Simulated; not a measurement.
# GeH₄O: what the fields show

```xyz
6

Ge   -0.3506    0.0626    0.6200
O     0.2774   -1.6103    0.7868
H     0.9802   -1.8124    0.1616
H    -0.9309    0.2669   -0.7944
H    -1.4386    0.1604    1.6942
H     0.7845    1.0766    0.8691
```

Geometry: B3LYP-D4/def2-TZVP.

The calculation used isolated molecule in a Gaussian basis; Kohn-Sham density functional theory, functional PBE0.

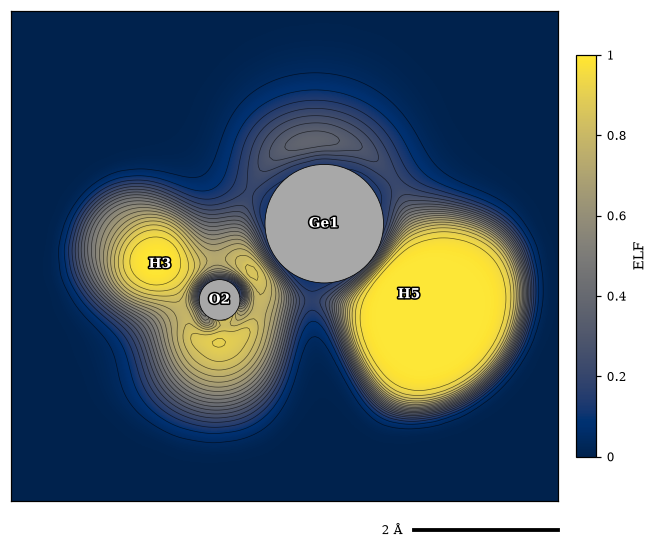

Figure 1. Electron localisation function on the plane of atoms Ge1, O2 and H3. Grey discs cover the atomic cores.

**Describe what can be read from this map.**

Atoms in the plane: Ge, O and H. Ge–O (1.79 Å): the ELF peaks at about 0.85 in the valence shell of O, 0.6 Å from its nucleus, and is about 0.35 at the midpoint. O–H (0.96 Å): the ELF climbs to about 1 towards the hydrogen, as it does in any bond to H (an ordinary covalent bond to hydrogen). Ge–H (1.53 Å): the ELF climbs to about 1 towards the hydrogen. The ELF also peaks beside O2, away from the bonds: lone-pair regions.

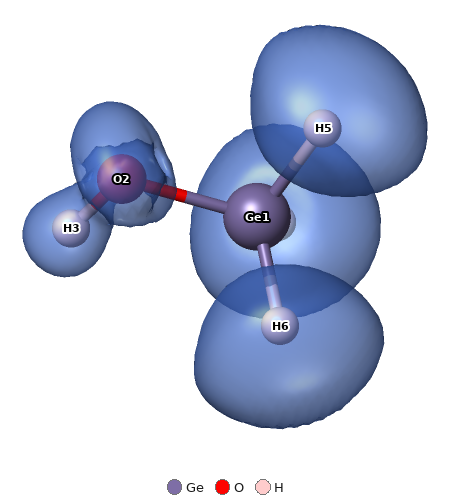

Figure 2. Isosurface of the electron localisation function at 0.8 (blue), seen at a tilt. Core shells and regions of very low density are left out.

**Identify the bonds, lone pairs and shells in this picture.**

The ELF exceeds this value in three regions around hydrogen nuclei and one joined region spread over several atoms (H, O), in which their bonds and any lone pairs are merged.

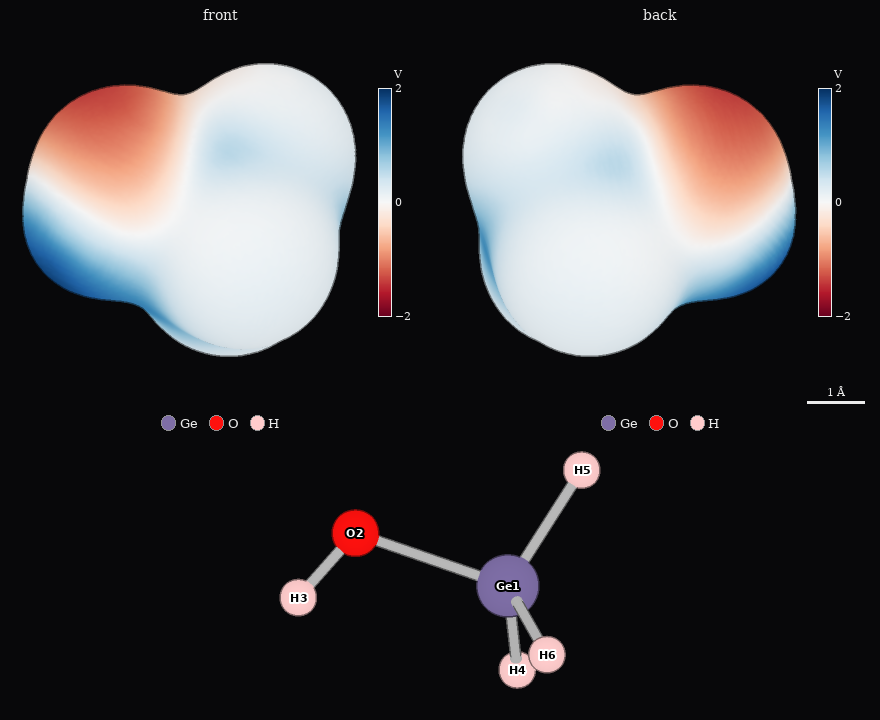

Figure 3. The electrostatic potential painted on the density surface at 0.001 e/bohr³, seen from the front and from behind; red is negative and blue positive. The bare structure is drawn below in the same view.

**Which sites attract a positive test charge, and which a negative one?**

A positive charge is drawn to the negative regions and a negative charge to the positive ones. The most negative region (about −1.4 V) lies over O2, the most positive (about +1.8 V) over H3. O2 is a likely acceptor of a hydrogen bond.

The run behind this (6 atoms in its input) took 1.9 s on 2 threads of Arm Neoverse V1. The command was `dft run input.yaml --threads 2 --pin off --max-ram 4350MiB --events-out events.jsonl --progress --plain --runs-dir runs`. The host was shared, and the program was a development build.
